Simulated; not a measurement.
## C$_{5}$H$_{3}$: geometry relaxation (part 3 of 3)

Continued. System: C$_{5}$H$_{3}$ (slab, 32 atoms in the cell). Method: DFT PBE-D3(BJ), scalar-relativistic, plane waves, PAW, PAW set soft_1, no spin polarisation; cutoff 420 eV, 2×2×1 k-mesh, Fermi–Dirac smearing of 0.05 eV. The input holds or restrains some coordinates. It belongs to a series of runs on one base structure; here: start relaxed.

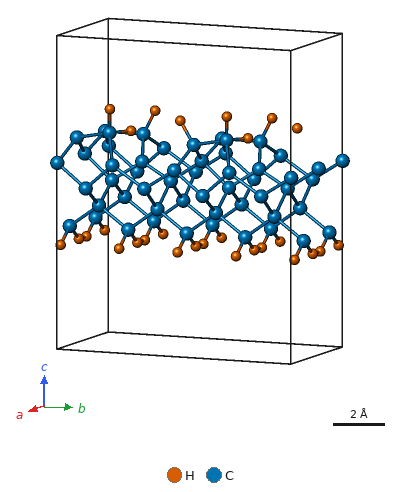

Figure 1. The geometry at step 14 of the log (ball-and-stick view of the 1 × 2 repeat of the cell, with the vacuum cut short, seen slightly off an axis).

Trajectory as extended XYZ, continued:
```
32
Lattice="5.0487 0.0000 0.0000 0.0000 5.0487 0.0000 0.0000 0.0000 18.1356" Properties=species:S:1:pos:R:3:forces:R:3 step=4 energy=-5191.64848
H     2.1598    0.0000    1.0000   -8.9877  -0.0580   0.1088
H     0.3646    0.0000    1.0000    8.9702  -0.0288   0.1489
H     4.6842    0.0000    1.0000   -9.0079  -0.0326   0.1265
H     2.8890    0.0000    1.0000    9.0179  -0.0557   0.0939
H     2.1598    2.5244    1.0000   -8.9816   0.0526   0.0993
H     0.3646    2.5244    1.0000    8.9813   0.0433   0.1224
H     4.6842    2.5244    1.0000   -9.0015   0.0518   0.1135
H     2.8890    2.5244    1.0000    9.0016   0.0622   0.0836
C     1.2622    0.0000    1.6347    0.0780  -0.1545   1.0881
C     3.7866    0.0000    1.6347   -0.0566  -0.1574   0.9909
C     1.2622    2.5244    1.6347    0.0279   0.1422   0.9983
C     3.7866    2.5244    1.6347   -0.0437   0.1736   0.9582
C     1.2622    1.2622    2.5272   -0.1683   0.1178  -2.9038
C     3.7866    1.2622    2.5272    0.1662   0.0865  -3.0907
C     1.2622    3.7866    2.5272   -0.1535  -0.0812   0.6082
C     3.7866    3.7866    2.5272    0.1201   0.0257   0.6581
C    -0.0033    1.2530    3.3483    0.0822   0.1301   0.2353
C     2.5291    1.2426    3.3448    0.0685  -0.1388   0.4262
C     0.0002    3.7939    3.5033    0.0013  -0.0512  -0.3593
C     2.5230    3.7984    3.4912   -0.0076   0.0291  -0.4849
C     0.0218    0.0900    4.3359   -0.0097  -0.5188  -0.2325
C     2.4994    0.0890    4.3405   -0.0009  -0.4245  -0.1478
C     0.0042    2.4335    4.3208   -0.2040  -0.0009  -0.4112
C     2.4942    2.4380    4.2729   -0.7172   0.7739  -0.0836
C     1.2604    0.3721    5.1950   -0.0482   0.2945   0.1076
C     3.7857    0.3960    5.1200    0.0080   0.2386   0.2585
C     1.2223    2.0116    5.1624   -0.2613  -0.3713  -0.6772
C     3.8288    2.0264    5.1648    0.9615  -0.7375  -0.2244
H     3.7940   -0.0596    6.1190   -0.0307   0.2219   0.0417
H     1.2071    2.5532    6.1030   -0.0090   0.1827   0.6978
H     3.9445    2.4404    6.1668    0.0338   0.1300   0.7556
H     2.7075    2.6165    5.4749    0.1706   0.0526  -0.1032
32
Lattice="5.0487 0.0000 0.0000 0.0000 5.0487 0.0000 0.0000 0.0000 18.1356" Properties=species:S:1:pos:R:3:forces:R:3 step=8 energy=-5192.01055
H     2.1598    0.0000    1.0000   -8.9408  -0.1006   0.0603
H     0.3646    0.0000    1.0000    8.8663  -0.0007   0.1278
H     4.6842    0.0000    1.0000   -8.9416  -0.0194   0.0799
H     2.8890    0.0000    1.0000    8.9935  -0.0726   0.0452
H     2.1598    2.5244    1.0000   -8.8958   0.0387   0.0353
H     0.3646    2.5244    1.0000    8.8829   0.0510   0.1006
H     4.6842    2.5244    1.0000   -8.9587   0.0824   0.0271
H     2.8890    2.5244    1.0000    8.9375   0.0247   0.0389
C     1.2622    0.0000    1.6347    0.1832  -0.1012   1.2155
C     3.7866    0.0000    1.6347   -0.1738  -0.0811   1.1300
C     1.2622    2.5244    1.6347    0.1470   0.1099   1.2001
C     3.7866    2.5244    1.6347    0.0834   0.1244   1.1004
C     1.2622    1.2622    2.5272   -0.0940  -0.1455  -2.9850
C     3.7866    1.2622    2.5272    0.3689   0.2279  -2.8435
C     1.2622    3.7866    2.5272   -0.6580  -0.0474  -0.0422
C     3.7866    3.7866    2.5272    0.0244  -0.1994   0.5304
C     0.0059    1.2309    3.3518   -0.0486   0.0117   0.1016
C     2.5494    1.2714    3.3712    0.0541  -0.1003  -0.0422
C    -0.0034    3.7713    3.4993    0.0088  -0.0378   0.0176
C     2.5110    3.8111    3.4761   -0.0281  -0.0524   0.1526
C     0.0471    0.0493    4.3287   -0.1231  -0.1059   0.0169
C     2.5113    0.0986    4.3473    0.2711  -0.1534   0.0032
C     0.0279    2.3887    4.3289    0.0385   0.0345   0.0935
C     2.3527    2.4708    4.2347    1.0571   0.4406  -0.6408
C     1.2899    0.3854    5.1859   -0.0948   0.0849  -0.2401
C     3.8345    0.3709    5.1521   -0.0396   0.0331  -0.0458
C     1.2732    2.0360    5.1175   -0.2237  -0.0864   0.5876
C     4.0556    1.9014    5.3379   -0.3801   0.6868   0.2957
H     3.8237   -0.1147    6.1347   -0.0426  -0.0478  -0.0412
H     1.2913    2.5611    6.0753   -0.0726   0.1226   0.1537
H     4.1914    2.2437    6.3789    0.2043  -0.1543  -0.0503
H     3.2136    2.7284    5.2187   -0.4068  -0.5683  -0.1836
32
Lattice="5.0487 0.0000 0.0000 0.0000 5.0487 0.0000 0.0000 0.0000 18.1356" Properties=species:S:1:pos:R:3:forces:R:3 step=11 energy=-5192.11242
H     2.1598    0.0000    1.0000   -8.9254  -0.0930   0.0563
H     0.3646    0.0000    1.0000    8.8301  -0.0105   0.1210
H     4.6842    0.0000    1.0000   -8.9324  -0.0242   0.0578
H     2.8890    0.0000    1.0000    8.9904  -0.0651   0.0395
H     2.1598    2.5244    1.0000   -8.8782   0.0425   0.0137
H     0.3646    2.5244    1.0000    8.8521   0.0505   0.0979
H     4.6842    2.5244    1.0000   -8.9460   0.0883   0.0137
H     2.8890    2.5244    1.0000    8.9211   0.0225   0.0275
C     1.2622    0.0000    1.6347    0.1352  -0.1078   1.3011
C     3.7866    0.0000    1.6347   -0.1084  -0.0916   1.1433
C     1.2622    2.5244    1.6347    0.1774   0.1152   1.2678
C     3.7866    2.5244    1.6347    0.0973   0.1301   1.1454
C     1.2622    1.2622    2.5272   -0.1691  -0.1490  -2.9229
C     3.7866    1.2622    2.5272    0.5896   0.2084  -2.9311
C     1.2622    3.7866    2.5272   -0.6666  -0.0397   0.0202
C     3.7866    3.7866    2.5272    0.1390  -0.1007   0.5313
C     0.0053    1.2381    3.3600   -0.0383   0.0263   0.0619
C     2.5566    1.2698    3.3658   -0.0830   0.0739   0.1481
C    -0.0018    3.7721    3.5068   -0.0303   0.0647  -0.0634
C     2.5194    3.8109    3.4821    0.0157  -0.0297  -0.0883
C     0.0492    0.0542    4.3313   -0.0477  -0.1608   0.0068
C     2.5242    0.0991    4.3529    0.0232  -0.0089   0.0466
C     0.0214    2.3972    4.3474   -0.0266  -0.0693  -0.0138
C     2.3637    2.4795    4.2006   -0.1121   0.0955  -0.0195
C     1.2951    0.3963    5.1744   -0.0175   0.1189  -0.1784
C     3.8458    0.3735    5.1624    0.0038  -0.0276   0.0032
C     1.2706    2.0505    5.1251    0.1310   0.0303  -0.0793
C     4.0622    1.9000    5.3802   -0.0362   0.1081   0.0611
H     3.8326   -0.1437    6.1258   -0.0383  -0.0396   0.0407
H     1.2902    2.5915    6.0814    0.0523  -0.0228  -0.0115
H     4.2513    2.2073    6.4203    0.0680  -0.0051  -0.0666
H     3.1360    2.5913    5.2492    0.0300  -0.1297   0.1699
32
Lattice="5.0487 0.0000 0.0000 0.0000 5.0487 0.0000 0.0000 0.0000 18.1356" Properties=species:S:1:pos:R:3:forces:R:3 step=14 energy=-5192.23413
H     2.1598    0.0000    1.0000   -8.8886  -0.0822   0.0402
H     0.3646    0.0000    1.0000    8.7402  -0.0147   0.0486
H     4.6842    0.0000    1.0000   -8.8544  -0.0262  -0.0052
H     2.8890    0.0000    1.0000    8.9722  -0.0614   0.0226
H     2.1598    2.5244    1.0000   -8.8098   0.0320  -0.0352
H     0.3646    2.5244    1.0000    8.7232   0.0463   0.0318
H     4.6842    2.5244    1.0000   -8.8558   0.0966  -0.0528
H     2.8890    2.5244    1.0000    8.8552   0.0219  -0.0275
C     1.2622    0.0000    1.6347    0.0729  -0.0838   1.4569
C     3.7866    0.0000    1.6347   -0.1083  -0.0866   1.2535
C     1.2622    2.5244    1.6347    0.2297   0.1039   1.5170
C     3.7866    2.5244    1.6347    0.1444   0.1323   1.3054
C     1.2622    1.2622    2.5272   -0.4627  -0.2336  -2.8024
C     3.7866    1.2622    2.5272    0.6750   0.2254  -2.9580
C     1.2622    3.7866    2.5272   -0.8102  -0.0457  -0.1691
C     3.7866    3.7866    2.5272    0.2115   0.0173   0.3564
C    -0.0023    1.2416    3.3744   -0.0620   0.0400  -0.0421
C     2.5660    1.2873    3.3759    0.0659  -0.1060  -0.2073
C    -0.0062    3.7683    3.5102    0.0848  -0.0830   0.0389
C     2.5325    3.8069    3.4879   -0.0941   0.0512  -0.0503
C     0.0512    0.0391    4.3348    0.1119   0.0699   0.0998
C     2.5452    0.1012    4.3638    0.1738  -0.0761   0.0044
C    -0.0005    2.3936    4.3695   -0.0539   0.1514  -0.1867
C     2.3576    2.4975    4.1611   -0.0307  -0.0027  -0.4466
C     1.3091    0.4316    5.1159   -0.0789   0.0059   0.0732
C     3.8683    0.3411    5.2027    0.0140  -0.2493  -0.0276
C     1.2916    2.0806    5.0926    0.0366  -0.0187   0.1670
C     4.0980    1.8504    5.5130   -0.6881   0.2122   0.2866
H     3.8348   -0.2547    6.1269    0.0397   0.0858  -0.0874
H     1.3297    2.6029    6.0617   -0.0861  -0.0474   0.0091
H     4.5208    2.0564    6.5223   -0.1651  -0.1238  -0.4602
H     3.1043    2.3470    5.4807    0.8967   0.0511   0.8429
32
Lattice="5.0487 0.0000 0.0000 0.0000 5.0487 0.0000 0.0000 0.0000 18.1356" Properties=species:S:1:pos:R:3:forces:R:3 step=18 energy=-5192.55518 accepted=F
H     2.1598    0.0000    1.0000   -8.8827  -0.0594   0.0696
H     0.3646    0.0000    1.0000    8.7648  -0.0258  -0.0280
H     4.6842    0.0000    1.0000   -8.8180  -0.0253  -0.0321
H     2.8890    0.0000    1.0000    8.9511  -0.0569   0.0474
H     2.1598    2.5244    1.0000   -8.8030   0.0258  -0.0078
H     0.3646    2.5244    1.0000    8.7252   0.0486  -0.0008
H     4.6842    2.5244    1.0000   -8.8340   0.0784  -0.0602
H     2.8890    2.5244    1.0000    8.8389   0.0385  -0.0287
C     1.2622    0.0000    1.6347   -0.2342  -0.0957   1.3691
C     3.7866    0.0000    1.6347    0.1012  -0.1280   1.2699
C     1.2622    2.5244    1.6347    0.0544   0.1215   1.4941
C     3.7866    2.5244    1.6347    0.2372   0.1648   1.3039
C     1.2622    1.2622    2.5272   -0.5556  -0.1615  -2.7926
C     3.7866    1.2622    2.5272    0.5993   0.2015  -3.0662
C     1.2622    3.7866    2.5272   -0.9055   0.0602  -0.3670
C     3.7866    3.7866    2.5272    0.1302   0.0894   0.1312
C    -0.0107    1.2572    3.3862    0.0742  -0.0749   0.2291
C     2.5552    1.2921    3.3547    0.1595   0.1436   0.2600
C    -0.0061    3.7721    3.5227    0.0636  -0.2437   0.0312
C     2.5170    3.8036    3.4625    0.4010   0.1029   0.4597
C     0.0424    0.0344    4.3445    0.0563   0.3308   0.0346
C     2.5518    0.0896    4.3402   -0.0484   0.1229  -0.2657
C    -0.0057    2.4061    4.3953    0.0759  -0.0307  -0.0825
C     2.4025    2.5170    4.1640   -0.0039  -0.8837  -0.0972
C     1.3204    0.4618    5.0768   -0.0168  -0.2226  -0.1543
C     3.8267    0.3129    5.1922    0.2495  -0.4191   0.0376
C     1.3730    2.0738    5.1077   -0.4902   0.4154  -0.1490
C     4.1309    1.7724    5.6352    0.4014  -0.2607  -0.3496
H     3.7580   -0.3413    6.0724    0.1697   0.0442   0.0862
H     1.3879    2.5199    6.1124   -0.0551   0.1776  -0.0413
H     4.8745    1.6288    6.4299   -0.2299   0.2117   0.2962
H     3.3125    2.3226    6.0457   -0.1770   0.3097   0.4035
32
Lattice="5.0487 0.0000 0.0000 0.0000 5.0487 0.0000 0.0000 0.0000 18.1356" Properties=species:S:1:pos:R:3:forces:R:3 step=21 energy=-5192.63057
H     2.1598    0.0000    1.0000   -8.8789  -0.0582   0.0670
H     0.3646    0.0000    1.0000    8.7533  -0.0298  -0.0242
H     4.6842    0.0000    1.0000   -8.8217  -0.0325  -0.0311
H     2.8890    0.0000    1.0000    8.9519  -0.0547   0.0448
H     2.1598    2.5244    1.0000   -8.8003   0.0262  -0.0181
H     0.3646    2.5244    1.0000    8.7082   0.0401   0.0065
H     4.6842    2.5244    1.0000   -8.8355   0.0751  -0.0604
H     2.8890    2.5244    1.0000    8.8357   0.0353  -0.0315
C     1.2622    0.0000    1.6347   -0.1844  -0.1002   1.4414
C     3.7866    0.0000    1.6347    0.0579  -0.1256   1.2965
C     1.2622    2.5244    1.6347    0.1403   0.1226   1.5725
C     3.7866    2.5244    1.6347    0.1966   0.1578   1.3402
C     1.2622    1.2622    2.5272   -0.4643  -0.2495  -2.6825
C     3.7866    1.2622    2.5272    0.7635   0.1303  -3.0190
C     1.2622    3.7866    2.5272   -0.6865   0.0075  -0.1828
C     3.7866    3.7866    2.5272    0.2564   0.0695   0.2507
C    -0.0083    1.2568    3.3889   -0.0082  -0.0038   0.0029
C     2.5658    1.2843    3.3647    0.0076  -0.0050  -0.0114
C    -0.0007    3.7695    3.5207    0.0038   0.0072   0.0163
C     2.5336    3.7959    3.4807    0.0093   0.0156   0.0099
C     0.0541    0.0434    4.3465   -0.0158  -0.0121   0.0183
C     2.5617    0.0859    4.3540    0.0294  -0.0060   0.0151
C    -0.0057    2.4103    4.3889   -0.0288   0.0090  -0.0222
C     2.4009    2.4942    4.1615   -0.0026  -0.0105  -0.0121
C     1.3233    0.4590    5.0791    0.0037   0.0062   0.0165
C     3.8531    0.3124    5.2123    0.0125   0.0233  -0.0522
C     1.3502    2.0915    5.0957    0.0152  -0.0093   0.0608
C     4.1274    1.7965    5.6322    0.0072   0.0018  -0.0279
H     3.8292   -0.3171    6.1105   -0.0107  -0.0575   0.0158
H     1.3692    2.5809    6.0827   -0.0142   0.0089  -0.0243
H     4.8257    1.7308    6.4803    0.0174   0.0063   0.0125
H     3.2973    2.3548    6.0460   -0.0181   0.0120   0.0118
```

Key numbers:

```csv
quantity,value
outcome,converged under the restraints of the input
electrons treated,92
free energy,−5192.6306 eV
Fermi energy,1.663 eV
final volume,462.27 Å³
"largest force (length of the vector) at the end, held atoms and coordinates included",8.952 eV/Å
hardware,"1 thread of Arm Neoverse V2, 24 GiB of memory available, shared host"
wall time,2 min
peak memory,0.6 GiB
```

Remarks:

The input asks for low accuracy. The k-point mesh may be coarse for a cell of this size, so the results may not be converged.
